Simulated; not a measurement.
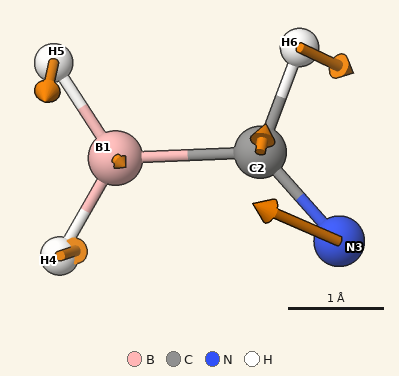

A relaxation of CH$_{3}$BN (charge −1). The starting structure is drawn; orange arrows show the displacements, at their true length. The two geometries are superimposed by the best rigid fit.

Style: ball-and-stick. Shown face on.

These are results of RKS PBE0-D4/def2-TZVPD, not measurements.

Input
```yaml
crystal:
  periodic: [false, false, false]
  atoms:
    - {symbol: B, position_ang: [-0.615420, 0.208700, -0.416980]}
    - {symbol: C, position_ang: [0.590120, -0.246200, 0.426170]}
    - {symbol: N, position_ang: [0.734860, -1.283850, 1.121310]}
    - {symbol: H, position_ang: [-1.611350, -0.436650, -0.501630]}
    - {symbol: H, position_ang: [-0.588210, 1.243150, -1.021800]}
    - {symbol: H, position_ang: [1.489990, 0.514860, 0.392930]}
basis:
  gaussian: {orbitals: def2-TZVPD}
total_charge: -1
hamiltonian: {xc: pbe0, dispersion: d4}
relax: {f_tol: 0.005, max_steps: 200}
```

Command:
```bash
dft run in.yaml --threads 2 --pin off --events-out ev --progress --plain --max-ram 4352MiB
```

**Describe the change and its energy.**

The energy falls by 152.7 kJ/mol in 15 accepted moves (16 points after the start). Largest force component: 0.82 eV/Å at the start, 0.0023 eV/Å at the end. The line search rejected the trial step at point 3 of the run, counted from 0. The atom that moves furthest after the best rigid fit is N3 (1.17 Å). By element the largest moves are N 1.17 Å, H 0.86 Å, C 0.38 Å, B 0.18 Å. Near-neighbour distances that change, for instance: B1–N3 2.533 → 1.604 Å, C2–H6 1.179 → 1.104 Å, B1–H4 1.190 → 1.231 Å, B1–H5 1.199 → 1.231 Å. Bond angles that change, for instance: B1–C2–N3 129.5° → 68.8°, B1–C2–H6 113.0° → 163.3°, N3–C2–H6 117.4° → 127.9°. The run took 33 s on 2 threads of Arm Neoverse V1, with other jobs on the host.
